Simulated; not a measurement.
## Electronic structure of CH2ClSiSn (charge −1) in real space

```yaml
atoms:
  - { symbol: C, position_ang: [-0.8094, -0.6835, -0.3011] }
  - { symbol: Cl, position_ang: [0.2027, 2.2530, 1.2697] }
  - { symbol: Si, position_ang: [0.6255, 0.2322, 0.3020] }
  - { symbol: Sn, position_ang: [0.1576, -0.3715, -2.1881] }
  - { symbol: H, position_ang: [1.4444, -0.3254, 1.4542] }
  - { symbol: H, position_ang: [-1.7501, -1.1464, 0.0393] }
```

Geometry: BLYP-D3(BJ)/def2-SVPD; core potentials replace the inner electrons of Sn.

Theory: isolated molecule in a Gaussian basis; Kohn-Sham density functional theory, functional PBE0.

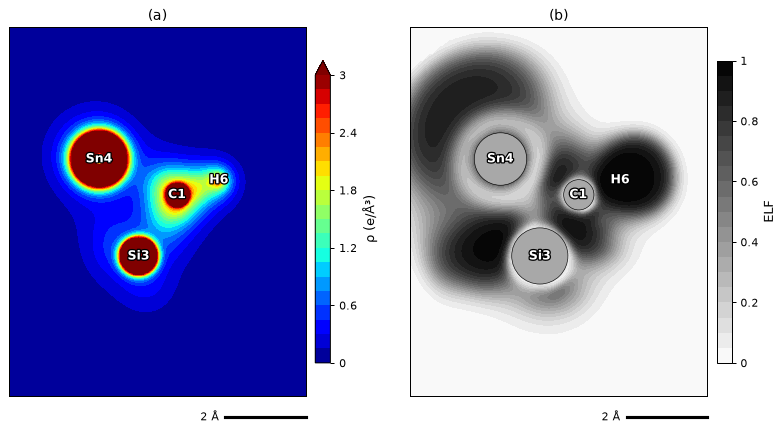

Figure 1. (a) electron density; (b) electron localisation function on the plane of atoms C1, Si3 and Sn4. Grey discs cover the atomic cores in the ELF map.

### Describe what can be read from this map.

The section cuts through C, Si, Sn and H sites. C–Si (1.81 Å): ρ is about 0.98 e/Å³ halfway; the ELF peaks at about 0.90 between the atoms; a shared electron pair. C–Sn (2.14 Å): the density is about 0.66 e/Å³ at the midpoint; the ELF peaks at about 0.85 in the valence shell of C, 0.7 Å from its nucleus, and drops to about 0.20 between the two atoms. Si–Sn (2.60 Å): ρ at the midpoint is about 0.37 e/Å³; the ELF peaks at about 0.55 in the valence shell of Si, 1.0 Å from its nucleus, and drops to about 0.15 between the two atoms. C–H (1.10 Å): ρ at the midpoint is about 1.9 e/Å³; the ELF climbs to about 1 towards the hydrogen, as it does in any bond to H: an ordinary covalent bond to hydrogen.

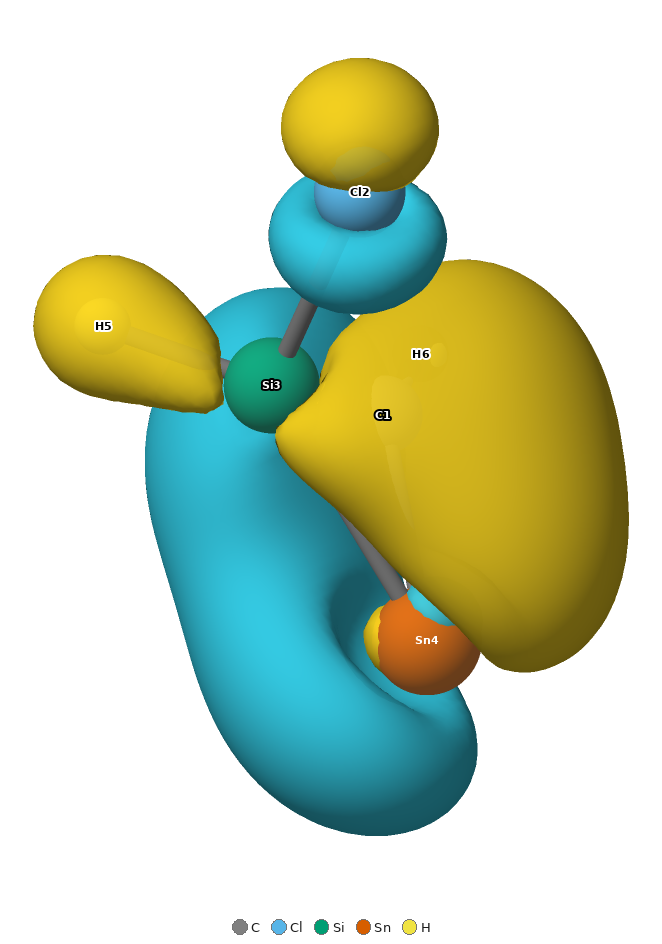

Figure 2. The HOMO−1 at ±0.08 Å⁻³ᐟ² (yellow and cyan are the two phases), seen at an oblique angle.

### What is the character of this orbital?

It lies mainly on C1 (about 40 %), Sn4 (about 30 %) and Si3 (about 15 %). Its energy is −1.67 eV.

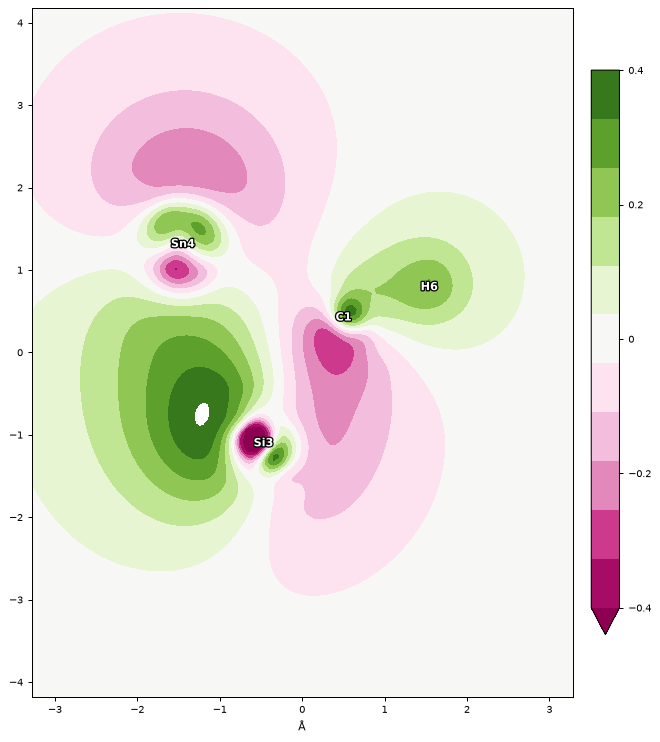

Figure 3. The HOMO on the plane of atoms C1, Si3 and Sn4 (values in Å⁻³ᐟ²; the overall sign is arbitrary).

### What is the character of this orbital?

Its weight (Hirshfeld) is mainly on Si3 (about 40 %), Sn4 (about 40 %), C1 (about 10 %) and Cl2 (about 5 %). Its energy is −1.30 eV.

Time and hardware: the run behind this (6 atoms in its input) took 6.6 s on 2 threads of Arm Neoverse V2. The command was `dft run input.yaml --threads 2 --pin off --max-ram 4350MiB --events-out events.jsonl --progress --plain --runs-dir runs`. The host was shared with other jobs. The program was a development build.
